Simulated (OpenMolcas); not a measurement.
**A workflow on CuN2H8O2 (trans-Cu(NH3)2(OH)2)**

Wanted: a series of 8 runs (ROHF/ANO-RCC-MB, CASSCF(9,5)/ANO-RCC-VDZ, CASPT2(9,5)/ANO-RCC-VDZ, SC-NEVPT2(9,5)/ANO-RCC-VDZ, MC-PDFT[ftBLYP](9,5)/ANO-RCC-VDZ) of CuN2H8O2 (trans-Cu(NH3)2(OH)2). 

The results are computed with OpenMolcas 26.06.

1 further run of the same task is left out (it didn't finish).

## 1. Starting point

CuN2H8O2: 13 atoms, total charge 0, spin state doublet. SMILES: `[NH3]->[Cu](<-[NH3])([OH])[OH]`. Geometry: a GFN2-xTB relaxation, a rough one for these elements and not checked as a minimum. This is one conformer, not always the lowest.

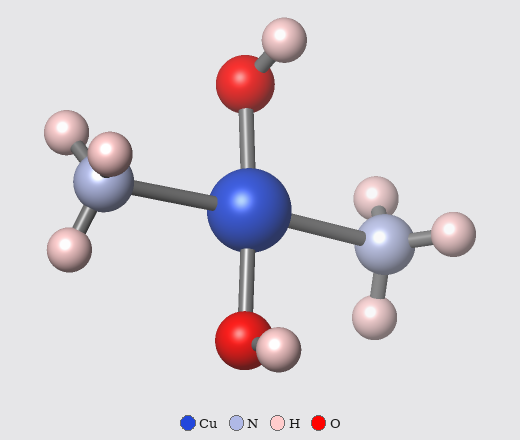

The structure, seen from a chosen angle (copper blue, nitrogen light blue, hydrogen pink, oxygen red).

## 2. The energy at ROHF/ANO-RCC-MB (DKH2) (run 1)

step1.inp reads:

```
>>> EXPORT MOLCAS_PRINT=2
&GATEWAY
Coord
13
bohr
Cu    -0.00621720    -0.00980768    -0.01094151
N      4.27739508    -0.02135391    -0.24095898
H      4.65972447    -1.54912189    -1.32681451
H      5.22705805    -0.11839134     1.41459229
H      4.68587828     1.60290349    -1.16647124
O      0.00993996     3.38844902    -0.19424495
H      0.11567014     4.10401271     1.46474562
N     -4.28427369     0.02764669    -0.20887143
H     -4.70953765    -1.54131732    -1.21751275
H     -4.65798592     1.61441193    -1.20953810
H     -5.22660452     0.03686856     1.45319939
O     -0.02229877    -3.40539986    -0.20771870
H     -0.06878603    -4.12886261     1.45053488
Basis=ANO-RCC-MB
Group=NoSym
&SEWARD
&SCF
UHF
Spin=2
PrOrbitals=1 2
&RASSCF
FileOrb=$Project.UnaOrb
Spin=2
Nactel=1 0 0
Inactive=33
Ras2=1
OutOrbitals=Canonical
OrbListing=Nothing
```

Run with:

```console
$ export MOLCAS_MEM=1860
$ pymolcas step1.inp > step1.log
```

The log of the run, cut to the lines that bear on the results:

```text
--- Start Module: gateway ---
[...]
--- Stop Module: gateway /rc=_RC_ALL_IS_WELL_ ---
[...]
      Basis functions           46
[...]
--- Start Module: scf ---
[...]
       Convergence after  17 Iterations
[...]
::    Total SCF energy                              -1916.3266158974
[...]
      Total spin, S                                     0.5014682507
[...]
--- Stop Module: scf /rc=_RC_ALL_IS_WELL_ ---
[...]
--- Start Module: rasscf ---
[...]
      Number of active orbitals                  1
[...]
      Spin quantum number                      0.5
[...]
      Active orbitals                            1
[...]
      Number of CSFs                             1
[...]
      Number of root(s) required                 1
[...]
      Convergence after 11 iterations
[...]
      printout of CI-coefficients larger than  0.05 for root  1
      energy=   -1916.325961
      conf/sym  1     Coeff  Weight
             1  u   1.00000 1.00000
      Natural orbitals and occupation numbers for root  1
      sym 1:   1.000000
      ************************************************************************************************************************
      *                                                    Final results                                                     *
[...]
::    RASSCF root number  1 Total energy:  -1916.32596126
[...]
      Total electronic charge=   67.000000
      Total            charge=   -0.000000
[...]
      Dipole Moment (debye):
      Origin of the operator (angstrom)=   -0.0027   -0.0031   -0.0507
                   X=  3.5241E-02               Y=  3.1434E-02               Z=  1.8485E+00           Total=  1.8491E+00
      Quadrupole Moment (debye*angstrom):
[...]
--- Stop Module: rasscf /rc=_RC_ALL_IS_WELL_ ---
[...]
```

Wall time 9 s (1 thread of Arm Neoverse V2, shared host); peak memory 0.39 GiB.

## 3. The vertical excitations at CASSCF(9,5)/ANO-RCC-VDZ (DKH2, RICD fitting, 5 states averaged) (run 2)

step2.inp reads:

```
* CuH8N2O2 CASSCF

&GATEWAY
  Coord
  13
  bohr
  Cu    -0.00621720    -0.00980768    -0.01094151
  N      4.27739508    -0.02135391    -0.24095898
  H      4.65972447    -1.54912189    -1.32681451
  H      5.22705805    -0.11839134     1.41459229
  H      4.68587828     1.60290349    -1.16647124
  O      0.00993996     3.38844902    -0.19424495
  H      0.11567014     4.10401271     1.46474562
  N     -4.28427369     0.02764669    -0.20887143
  H     -4.70953765    -1.54131732    -1.21751275
  H     -4.65798592     1.61441193    -1.20953810
  H     -5.22660452     0.03686856     1.45319939
  O     -0.02229877    -3.40539986    -0.20771870
  H     -0.06878603    -4.12886261     1.45053488
  Basis
  ANO-RCC-MB
  Group
  NoSym

&SEWARD

&RASSCF
  FileOrb
  $CurrDir/step1.RasOrb
  Alter
  4
  1 18 30
  1 19 31
  1 20 32
  1 21 33
  Spin
  2
  Nactel
  9 0 0
  Inactive
  29
  Ras2
  5
  CIRoot
  5 5 1
  OrbListing
  Nothing
>>> COPY $Project.RunFile RUNFIL1
>>> COPY $Project.RasOrb INPORB

&GATEWAY
  Coord
  13
  bohr
  Cu    -0.00621720    -0.00980768    -0.01094151
  N      4.27739508    -0.02135391    -0.24095898
  H      4.65972447    -1.54912189    -1.32681451
  H      5.22705805    -0.11839134     1.41459229
  H      4.68587828     1.60290349    -1.16647124
  O      0.00993996     3.38844902    -0.19424495
  H      0.11567014     4.10401271     1.46474562
  N     -4.28427369     0.02764669    -0.20887143
  H     -4.70953765    -1.54131732    -1.21751275
  H     -4.65798592     1.61441193    -1.20953810
  H     -5.22660452     0.03686856     1.45319939
  O     -0.02229877    -3.40539986    -0.20771870
  H     -0.06878603    -4.12886261     1.45053488
  Basis
  ANO-RCC-VDZ
  Group
  NoSym
  RICD

&SEWARD
>>> COPY $Project.RunFile RUNFIL2

&EXPBAS

&RASSCF
  FileOrb
  $Project.ExpOrb
  Spin
  2
  Nactel
  9 0 0
  Inactive
  29
  Ras2
  5
  CIRoot
  5 5 1
  OrbListing
  Nothing
```

Run with:

```console
$ export MOLCAS_MEM=1860
$ pymolcas step2.inp > step2.log
```

The log of the run:

```text
--- Start Module: gateway ---

                                              &GATEWAY

                       available to each process: 1.9 GB of memory, 1 thread

++    Symmetry information:
      ---------------------

                    Character Table for C1

                             E
                    a        1  x, y, xy, Rz, z, xz, Ry, yz, Rx, I
--

++    Basis set information:
      ----------------------

      Basis set label: CU.ANO-RCC...4S3P1D.

      Electronic valence basis set:
      ------------------
      Associated Effective Charge  29.000000 au
      Associated Actual Charge     29.000000 au
      Nuclear Model: Point charge

      Shell  nPrim  nBasis  Cartesian Spherical Contaminant
         s      21       4        X
         p      15       3        X
         d      10       1                 X

      Basis set label: N.ANO-RCC...2S1P.

      Electronic valence basis set:
      ------------------
      Associated Effective Charge   7.000000 au
      Associated Actual Charge      7.000000 au
      Nuclear Model: Point charge

      Shell  nPrim  nBasis  Cartesian Spherical Contaminant
         s      14       2        X
         p       9       1        X

      Basis set label: H.ANO-RCC...1S.

      Electronic valence basis set:
      ------------------
      Associated Effective Charge   1.000000 au
      Associated Actual Charge      1.000000 au
      Nuclear Model: Point charge

      Shell  nPrim  nBasis  Cartesian Spherical Contaminant
         s       8       1        X

      Basis set label: O.ANO-RCC...2S1P.

      Electronic valence basis set:
      ------------------
      Associated Effective Charge   8.000000 au
      Associated Actual Charge      8.000000 au
      Nuclear Model: Point charge

      Shell  nPrim  nBasis  Cartesian Spherical Contaminant
         s      14       2        X
         p       9       1        X

      Basis set label: H.ANO-RCC...1S.

      Electronic valence basis set:
      ------------------
      Associated Effective Charge   1.000000 au
      Associated Actual Charge      1.000000 au
      Nuclear Model: Point charge

      Shell  nPrim  nBasis  Cartesian Spherical Contaminant
         s       8       1        X

      Basis set label: N.ANO-RCC...2S1P.

      Electronic valence basis set:
      ------------------
      Associated Effective Charge   7.000000 au
      Associated Actual Charge      7.000000 au
      Nuclear Model: Point charge

      Shell  nPrim  nBasis  Cartesian Spherical Contaminant
         s      14       2        X
         p       9       1        X

      Basis set label: H.ANO-RCC...1S.

      Electronic valence basis set:
      ------------------
      Associated Effective Charge   1.000000 au
      Associated Actual Charge      1.000000 au
      Nuclear Model: Point charge

      Shell  nPrim  nBasis  Cartesian Spherical Contaminant
         s       8       1        X

      Basis set label: O.ANO-RCC...2S1P.

      Electronic valence basis set:
      ------------------
      Associated Effective Charge   8.000000 au
      Associated Actual Charge      8.000000 au
      Nuclear Model: Point charge

      Shell  nPrim  nBasis  Cartesian Spherical Contaminant
         s      14       2        X
         p       9       1        X

      Basis set label: H.ANO-RCC...1S.

      Electronic valence basis set:
      ------------------
      Associated Effective Charge   1.000000 au
      Associated Actual Charge      1.000000 au
      Nuclear Model: Point charge

      Shell  nPrim  nBasis  Cartesian Spherical Contaminant
         s       8       1        X
--

++    Molecular structure info:
      -------------------------

                    ************************************************
                    **** Cartesian Coordinates / bohr, angstrom ****
                    ************************************************

     Center  Label                x              y              z                     x              y              z
        1      CU1             -0.006217      -0.009808      -0.010942             -0.003290      -0.005190      -0.005790
        2      N2               4.277395      -0.021354      -0.240959              2.263500      -0.011300      -0.127510
        3      H3               4.659724      -1.549122      -1.326815              2.465820      -0.819760      -0.702120
[... 9 lines of this table left out ...]
       13      H13             -0.068786      -4.128863       1.450535             -0.036400      -2.184900       0.767590

                    ***************************************
                    *    InterNuclear Distances / bohr    *
                    ***************************************

               1 CU1           2 N2            3 H3            4 H4            5 H5            6 O6
    1 CU1      0.000000
    2 N2       4.289799        0.000000
    3 H3       5.086455        1.912938        0.000000
    4 H4       5.425044        1.911054        3.143910        0.000000
[... 8 lines of this table left out ...]
   13 H13      4.371092        6.214666        6.060325        6.643127        7.893586        7.695549

[... 149 lines left out ...]
      weights                                0.200 0.200 0.200 0.200 0.200
[... 44 lines left out ...]
      Convergence after 15 iterations
[... 10 lines left out ...]
      printout of CI-coefficients larger than  0.05 for root  1
[... 1 line left out ...]
      conf/sym  11111     Coeff  Weight
[... 6 lines left out ...]
      energy=   -1916.283166
[... 6 lines left out ...]
      printout of CI-coefficients larger than  0.05 for root  3
[... 1 line left out ...]
      conf/sym  11111     Coeff  Weight
[... 6 lines left out ...]
      energy=   -1916.253144
[... 5 lines left out ...]
      printout of CI-coefficients larger than  0.05 for root  5
[... 1 line left out ...]
      conf/sym  11111     Coeff  Weight
[... 5 lines left out ...]
      Natural orbitals and occupation numbers for root  2
[... 5 lines left out ...]
      Natural orbitals and occupation numbers for root  4
[... 6 lines left out ...]
      *                                                    Final results                                                     *
[... 6 lines left out ...]
      RASSCF energy for state  5                  -1916.25020219
[... 12 lines left out ...]
::    RASSCF root number  1 Total energy:  -1916.32489743
[... 1 line left out ...]
::    RASSCF root number  3 Total energy:  -1916.26443009
[... 1 line left out ...]
::    RASSCF root number  5 Total energy:  -1916.25020219
[... 34 lines left out ...]
      Dipole Moment (debye):
[... 118 lines left out ...]
      Dipole Moment (debye):
[... 120 lines left out ...]
      Dipole Moment (debye):
[... 120 lines left out ...]
      Dipole Moment (debye):
[... 120 lines left out ...]
      Dipole Moment (debye):
[... 88 lines left out ...]
      Natural orbitals for root   2 are written to the RASORB.2 file
[... 1 line left out ...]
      Natural orbitals for root   4 are written to the RASORB.4 file
[... 1 line left out ...]
      Spin density orbitals for root   1 are written to the SPDORB.1 file
[... 1 line left out ...]
      Spin density orbitals for root   3 are written to the SPDORB.3 file
[... 1 line left out ...]
      Spin density orbitals for root   5 are written to the SPDORB.5 file
[... 333 lines left out ...]
      weights                                0.200 0.200 0.200 0.200 0.200
[... 38 lines left out ...]
      Convergence after 18 iterations
[... 10 lines left out ...]
      printout of CI-coefficients larger than  0.05 for root  1
[... 1 line left out ...]
      conf/sym  11111     Coeff  Weight
[... 7 lines left out ...]
      energy=   -1916.582354
[... 6 lines left out ...]
      printout of CI-coefficients larger than  0.05 for root  3
[... 1 line left out ...]
      conf/sym  11111     Coeff  Weight
[... 6 lines left out ...]
      energy=   -1916.554020
[... 6 lines left out ...]
      printout of CI-coefficients larger than  0.05 for root  5
[... 1 line left out ...]
      conf/sym  11111     Coeff  Weight
[... 8 lines left out ...]
      Natural orbitals and occupation numbers for root  2
[... 5 lines left out ...]
      Natural orbitals and occupation numbers for root  4
[... 6 lines left out ...]
      *                                                    Final results                                                     *
[... 6 lines left out ...]
      RASSCF energy for state  5                  -1916.55396755
[... 12 lines left out ...]
::    RASSCF root number  1 Total energy:  -1916.61685836
[... 1 line left out ...]
::    RASSCF root number  3 Total energy:  -1916.56410113
[... 1 line left out ...]
::    RASSCF root number  5 Total energy:  -1916.55396755
[... 34 lines left out ...]
      Dipole Moment (debye):
[... 121 lines left out ...]
      Dipole Moment (debye):
[... 121 lines left out ...]
      Dipole Moment (debye):
[... 121 lines left out ...]
      Dipole Moment (debye):
[... 69 lines left out ...]
      NBO located      1.000 non-bonded electrons on atom CU1
      NBO located      1.000 non-bonded electrons on atom CU1
      NBO located      1.000 non-bonded electrons on atom CU1
      NBO located      1.000 non-bonded electrons on atom CU1
      NBO located      1.000 non-bonded electrons on atom N2
      NBO located      0.941 non-bonded electrons on atom O6
      NBO located      0.999 non-bonded electrons on atom O6
      NBO located      1.004 non-bonded electrons on atom O6
      NBO located      1.000 non-bonded electrons on atom N8
      NBO located      0.942 non-bonded electrons on atom O12
      NBO located      0.999 non-bonded electrons on atom O12
      NBO located      1.002 non-bonded electrons on atom O12
      The remaining   16.353 electrons are to be considered as diffuse
--

--

      Von Neumann Entropy (Root   5) =  0.50000

      Mulliken population analysis for root number:  5
      -----------------------------------------------

++    Molecular charges:
      ------------------

      Mulliken charges per centre
      ---------------------------

                CU1     N2      H3      H4      H5      O6      H7      N8      H9      H10     H11     O12
      Total   27.8729  7.7216  0.7012  0.7434  0.7009  9.0074  0.6900  7.7216  0.7020  0.6994  0.7432  9.0062

      N-E      1.1271 -0.7216  0.2988  0.2566  0.2991 -1.0074  0.3100 -0.7216  0.2980  0.3006  0.2568 -1.0062

                H13
      Total    0.6901

      N-E      0.3099

      Total electronic charge=   67.000000

      Total            charge=   -0.000000
--

      Expectation values of various properties for root number:  5
      -----------------------------------------------------------

++    Molecular properties:
      ---------------------

      Charge (e):
                      =   -0.0000
      Dipole Moment (debye):
      Origin of the operator (angstrom)=   -0.0027   -0.0031   -0.0507
                   X=  6.0451E-02               Y=  2.5398E-02               Z=  2.9824E+00           Total=  2.9831E+00
      Quadrupole Moment (debye*angstrom):
      Origin of the operator (angstrom)=   -0.0027   -0.0031   -0.0507
                  XX= -2.2283E+01              XY=  1.7139E-01              XZ=  1.4210E-01              YY= -5.6013E+01
                  YZ= -5.8973E-02              ZZ= -3.4109E+01
      In traceless form (debye*angstrom)
                  XX=  2.2778E+01              XY=  2.5709E-01              XZ=  2.1315E-01              YY= -2.7817E+01
                  YZ= -8.8460E-02              ZZ=  5.0389E+00
--

      Mulliken spin population analysis for root number:  5
      ---------------------------------------------------

++    Molecular charges:
      ------------------

      Mulliken spin population per centre
      ---------------------------

                CU1     N2      H3      H4      H5      O6      H7      N8      H9      H10     H11     O12
      Total    0.9985  0.0000  0.0001  0.0001  0.0001  0.0004  0.0001 -0.0001  0.0001  0.0001  0.0002  0.0004

                H13
      Total    0.0002

      Total electronic spin=    1.000000
--

      LoProp population analysis for root number:  5
      -----------------------------------------------

++    LoProp analysis:
      ----------------

++    Static properties:
      ------------------

      LoProp Charges per center

                   CU1      N2       H3       H4       H5       O6       H7       N8       H9       H10
      Nuclear     29.0000   7.0000   1.0000   1.0000   1.0000   8.0000   1.0000   7.0000   1.0000   1.0000
      Electronic -27.4702  -7.6265  -0.7636  -0.7813  -0.7636  -9.1086  -0.7215  -7.6268  -0.7641  -0.7628

      Total        1.5298  -0.6265   0.2364   0.2187   0.2364  -1.1086   0.2785  -0.6268   0.2359   0.2372

                   H11      O12      H13
      Nuclear      1.0000   8.0000   1.0000
      Electronic  -0.7811  -9.1086  -0.7215

      Total        0.2189  -1.1086   0.2785
--

      Natural Bond Order analysis for root number:  5

++    Natural Bond Order analysis
      ---------------------------
      Based on LoProp computed density
      -------------------------------------------------------------------------------------
      Atom A       Atom B       Bond Order
      -------------------------------------------------------------------------------------
      NBO located      0.972 non-bonded electrons on atom CU1
      NBO located      0.988 non-bonded electrons on atom CU1
      NBO located      0.991 non-bonded electrons on atom CU1
      NBO located      0.995 non-bonded electrons on atom CU1
      NBO located      0.994 non-bonded electrons on atom CU1
      NBO located      0.998 non-bonded electrons on atom CU1
      NBO located      0.999 non-bonded electrons on atom CU1
      NBO located      0.999 non-bonded electrons on atom CU1
      NBO located      1.000 non-bonded electrons on atom CU1
      NBO located      1.000 non-bonded electrons on atom CU1
      NBO located      1.000 non-bonded electrons on atom CU1
      NBO located      1.000 non-bonded electrons on atom CU1
      NBO located      1.000 non-bonded electrons on atom N2
      NBO located      0.942 non-bonded electrons on atom O6
      NBO located      0.999 non-bonded electrons on atom O6
      NBO located      1.004 non-bonded electrons on atom O6
      NBO located      1.000 non-bonded electrons on atom N8
      NBO located      0.943 non-bonded electrons on atom O12
      NBO located      0.999 non-bonded electrons on atom O12
      NBO located      1.002 non-bonded electrons on atom O12
      The remaining   16.364 electrons are to be considered as diffuse
--

--

      Average orbitals are written to the RASORB file
      Natural orbitals for root   1 are written to the RASORB.1 file
      Natural orbitals for root   2 are written to the RASORB.2 file
      Natural orbitals for root   3 are written to the RASORB.3 file
      Natural orbitals for root   4 are written to the RASORB.4 file
      Natural orbitals for root   5 are written to the RASORB.5 file
      Spin density orbitals for root   1 are written to the SPDORB.1 file
      Spin density orbitals for root   2 are written to the SPDORB.2 file
      Spin density orbitals for root   3 are written to the SPDORB.3 file
      Spin density orbitals for root   4 are written to the SPDORB.4 file
      Spin density orbitals for root   5 are written to the SPDORB.5 file

--- Stop Module: rasscf /rc=_RC_ALL_IS_WELL_ ---
           step2.RasOrb step2.RasOrb.1 step2.RasOrb.2 step2.RasOrb.3 step2.RasOrb.4 step2.RasOrb.5 step2.rasscf.h5 step2.SpdOrb.1 step2.SpdOrb.2 step2.SpdOrb.3 step2.SpdOrb.4
           step2.SpdOrb.5 xmldump
--- Module rasscf spent 5 seconds ---

.##################.
.# Happy landing! #.
.##################.

    Timing: Wall=17.92 User=16.06 System=1.52
```

Run time: 18 s. Hardware: 1 thread of Arm Neoverse V2, shared host; peak memory 0.39 GiB.

The roots found:

```
excited state  energy (eV)
            1        0.939
            2        1.436
            3        1.710
            4        1.711
```

Runs 3 to 7 aren't shown in full; the table further down has their settings and results.

[end of part 1 of 2]
